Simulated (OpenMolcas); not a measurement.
Cm⁴⁺ complex: multiconfigurational calculation (part 2 of 2)

Continued. System: Cm⁴⁺ with 6 ligands (H2O; octahedron, 2.21 Å), with no charges around it. Method: state-averaged CASSCF, active space 6 electrons in the shell 5f, basis ANO-RCC-VDZP on the metal and ANO-RCC-VDZP on the ligands, DKH2 scalar Hamiltonian, spin-orbit coupling by RASSI with atomic mean-field integrals (OpenMolcas).

**Output (extracts), continued**
```
--- RASSI ---
SPIN-FREE ENERGIES:
  (Shifted by EMIN (a.u.) =     -31646.1979651758)

 SF State       Relative EMIN(au)   Rel lowest level(eV)    D:o, cm**(-1)

     1             0.0000000000        0.0000000000              0.0000
     2             0.0000000000        0.0000000000              0.0000
     3             0.0000000000        0.0000000000              0.0000
     4             0.0135720736        0.3693149358           2978.7258
     5             0.0135720736        0.3693149358           2978.7258
     6             0.0135720736        0.3693149358           2978.7258
     7             0.0156818992        0.4267262172           3441.7791
     8             0.0901539010        2.4532126217          19786.4942
     9             0.0901539010        2.4532126217          19786.4942
    10             0.0901539010        2.4532126217          19786.4942
    11             0.0932270793        2.5368380625          20460.9789
    12             0.0932270793        2.5368380625          20460.9789
    13             0.0971318913        2.6430934099          21317.9860
    14             0.0971318913        2.6430934099          21317.9860
    15             0.0971318913        2.6430934099          21317.9860
    16             0.0998117656        2.7160165066          21906.1505
    17             0.0998117656        2.7160165066          21906.1505
    18             0.0998117656        2.7160165066          21906.1505
    19             0.1006228873        2.7380882527          22084.1711
    20             0.1006228873        2.7380882527          22084.1711
    21             0.1037678330        2.8236665825          22774.4069
    22             0.1037678330        2.8236665825          22774.4069
    23             0.1037678330        2.8236665825          22774.4069
    24             0.1079972284        2.9387542966          23702.6519
    25             0.1079972284        2.9387542966          23702.6519
    26             0.1087646228        2.9596361612          23871.0755
    27             0.1088416763        2.9617328923          23887.9868
    28             0.1088416763        2.9617328923          23887.9868
    29             0.1088416763        2.9617328923          23887.9868
    30             0.1145534057        3.1171569679          25141.5665
    31             0.1147144849        3.1215401568          25176.9193
    32             0.1147144849        3.1215401568          25176.9193
    33             0.1147144849        3.1215401568          25176.9193
    34             0.1155951759        3.1455049802          25370.2086
    35             0.1155951759        3.1455049802          25370.2086
    36             0.1171880642        3.1888496774          25719.8072
    37             0.1171880642        3.1888496774          25719.8072
    38             0.1171880642        3.1888496774          25719.8072
    39             0.1204053082        3.2763953466          26425.9106
    40             0.1204053082        3.2763953466          26425.9106
Eigenvalues of complex Hamiltonian:
   -----------------------------------
  (Shifted by EMIN (a.u.) =     -31646.1979651758)

 SO State       Relative EMIN(au)   Rel lowest level(eV)    D:o, cm**(-1)

     1            -0.0628072997        0.0000000000              0.0000
     2            -0.0518941034        0.2969632000           2395.1697
     3            -0.0518941034        0.2969632014           2395.1697
     4            -0.0518941034        0.2969632013           2395.1697
     5            -0.0396487357        0.6301766319           5082.7173
     6            -0.0396487357        0.6301766311           5082.7173
     7            -0.0363745611        0.7192714617           5801.3156
     8            -0.0363745611        0.7192714619           5801.3156
     9            -0.0363745610        0.7192714625           5801.3156
    10            -0.0251882170        1.0236673905           8256.4343
    11            -0.0251882170        1.0236673911           8256.4343
    12            -0.0251882170        1.0236673907           8256.4343
    13            -0.0244150062        1.0447075283           8426.1345
    14            -0.0240827835        1.0537477693           8499.0489
    15            -0.0240827835        1.0537477683           8499.0489
    16            -0.0240827835        1.0537477690           8499.0489
    17            -0.0159160592        1.2759756570          10291.4377
    18            -0.0159160591        1.2759756600          10291.4377
    19            -0.0159160592        1.2759756578          10291.4377
    20            -0.0113306064        1.4007521854          11297.8283
    21            -0.0113306064        1.4007521864          11297.8283
    22            -0.0112888780        1.4018876734          11306.9866
    23            -0.0112888780        1.4018876737          11306.9866
    24            -0.0112888780        1.4018876732          11306.9866
    25            -0.0111914939        1.4045376293          11328.3600
    26            -0.0060574631        1.5442417255          12455.1495
    27            -0.0060574630        1.5442417263          12455.1495
    28            -0.0060574631        1.5442417254          12455.1495
    29            -0.0029905419        1.6276969023          13128.2609
    30            -0.0029905419        1.6276969021          13128.2609
    31            -0.0029905419        1.6276969017          13128.2609
    32            -0.0027094325        1.6353462778          13189.9573
    33            -0.0027094325        1.6353462784          13189.9573
    34             0.0024484693        1.7756999351          14321.9858
    35             0.0024484692        1.7756999341          14321.9858
    36             0.0024484693        1.7756999355          14321.9858
    37             0.0049287374        1.8431914696          14866.3418
    38             0.0052417949        1.8517101978          14935.0500
    39             0.0052417949        1.8517101975          14935.0500
    40             0.0052417948        1.8517101955          14935.0499
    41             0.0055008134        1.8587584498          14991.8979
Weights of the five most important spin-orbit-free states for each spin-orbit state.

 SO State  Total energy (au)           Spin-free states, spin, and weights
 -------------------------------------------------------------------------------------------------------
    1        -0.062807       2 3.0  0.1124    3 3.0  0.1124    1 3.0  0.1124    5 3.0  0.0627    6 3.0  0.0627
    2        -0.051894       3 3.0  0.2358    2 3.0  0.1563    5 3.0  0.0901    6 3.0  0.0773   10 2.0  0.0765
    3        -0.051894       1 3.0  0.2190    3 3.0  0.1653    8 2.0  0.0941    6 3.0  0.0898    5 3.0  0.0660
    4        -0.051894       2 3.0  0.2280    1 3.0  0.1731    4 3.0  0.1089    9 2.0  0.0776    7 3.0  0.0599
    5        -0.039649       2 3.0  0.2549    3 3.0  0.2055    1 3.0  0.1963    5 3.0  0.0674    4 3.0  0.0558
    6        -0.039649       1 3.0  0.2415    3 3.0  0.2323    2 3.0  0.1829    6 3.0  0.0653    4 3.0  0.0600
    7        -0.036375       3 3.0  0.3416    5 3.0  0.1177    1 3.0  0.1051    7 3.0  0.0835    6 3.0  0.0683
    8        -0.036375       2 3.0  0.3596    4 3.0  0.1300    3 3.0  0.0953    6 3.0  0.0899    7 3.0  0.0835
    9        -0.036375       1 3.0  0.3498    5 3.0  0.1022    2 3.0  0.0870    7 3.0  0.0835    6 3.0  0.0819
   10        -0.025188       3 3.0  0.3211    2 3.0  0.1306    7 3.0  0.1264    1 3.0  0.1065    5 3.0  0.0921
   11        -0.025188       2 3.0  0.3650    1 3.0  0.1409    7 3.0  0.1264    4 3.0  0.1149    3 3.0  0.0523
   12        -0.025188       1 3.0  0.3108    3 3.0  0.1848    7 3.0  0.1264    6 3.0  0.0805    5 3.0  0.0663
```

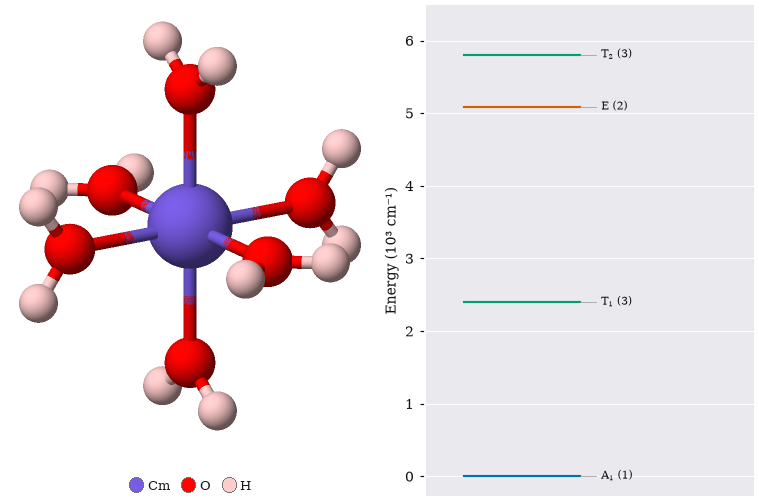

Fig. 1: Cm⁴⁺ (5f⁶) with 6 ligands, H₂O, at 2.21 Å (arrangement: octahedron, Th), and its levels. Labels give the representation in O, Td, D4 or D3 as the site allows (double group for half-integer spin) where it could be assigned and, in brackets, the degeneracy; spin-free states, where drawn, share the zero of the spin-orbit levels. The ground level is A₁, non-degenerate, 58 % from states of spin multiplicity 7 (of the 140 states of multiplicity 5, 88 enter the spin-orbit step). The next level lies at 2,400 cm⁻¹ (T₁). The active orbitals hold 96 to 100 % metal character (Löwdin), and the Mulliken charge of the metal is +3.34.

**Summary**

- outcome: converged
- energy of the lowest spin-free term: −31646.19797 hartree
- energy of the lowest spin-orbit level: −31646.26077 hartree
- largest spread among components of a term: 0.0 cm⁻¹
- wall time: 3.6 min
- peak memory: 1 GiB

**Remarks**

Without dynamic correlation the splittings between terms come out too large, often by 20 to 50 %. Limits: high states of lower spin cut, order of 5f levels may be wrong; covalent bonds, ligand orbitals missing from the active space; distances are set from ionic radii, not optimised; spin-free states above about 40,000 cm⁻¹ are left out of the spin-orbit step.

Hardware used: one thread of Arm Neoverse V1. The host was shared with other jobs.
